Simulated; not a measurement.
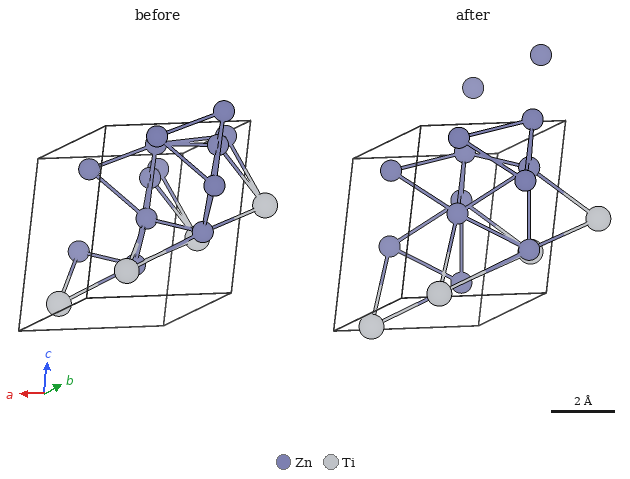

The structure of an amorphous cell of composition TiZn₃ before (left) and after (right) a relaxation, at one scale.

Style: ball-and-stick. Shown: the cell of the calculation, repeated 1 × 2 × 1 with one cell outlined, from a free direction.

The start is a amorphous structure.

Computed with DFT, PAW plane waves, LDA. Set-up: plane-wave cutoff 420 eV; k-point mesh 3 × 5 × 4; occupations fermi dirac; smearing width 0.1 eV; collinear spin; atoms relaxed in a fixed cell; at most 40 steps.

**Describe what moved and what it gained.**

The largest move is that of a Zn atom, 2.62 Å roughly along +c. Largest moves by element: Zn 2.62 Å, Ti 0.79 Å. The cell doesn't change. Some distances before and after: Ti–Zn 2.908 → 5.736 Å, Zn–Zn 5.662 → 2.843 Å, Zn–Zn 5.358 → 2.752 Å, Zn–Zn 4.803 → 2.585 Å. New bonds form: Ti–Zn (3.95 → 2.69 Å), Ti–Zn (4.17 → 2.70 Å). Bonds break: Zn–Zn (2.41 → 3.87 Å), Zn–Zn (2.42 → 4.35 Å), Zn–Zn (2.44 → 4.10 Å), Zn–Zn (2.46 → 4.13 Å). Bond angles that change, for instance: Zn–Zn–Zn 122.0° → 173.4°, Zn–Zn–Ti 140.1° → 160.1°, Zn–Zn–Ti 105.1° → 88.2°. After 20 geometry steps the energy has fallen by 206 meV per atom. Largest force component: 0.62 eV/Å at the start, 0.0063 eV/Å at the end. The program noted that the starting moments weren't kept.

Limits of the set-up: the periodic images lie only 4.3 Å apart, so the values are limited by the cell's size.

The run behind this (8 atoms in its input) took 30 min on 2 threads of Arm Neoverse V1, with a peak memory of 0.66 GiB. The command was `dft run input.yaml --threads 2 --pin off --max-ram 4096MiB --backend cpu --events-out ev --progress --plain --runs-dir out`. The host was shared with other jobs. The program was a development build.
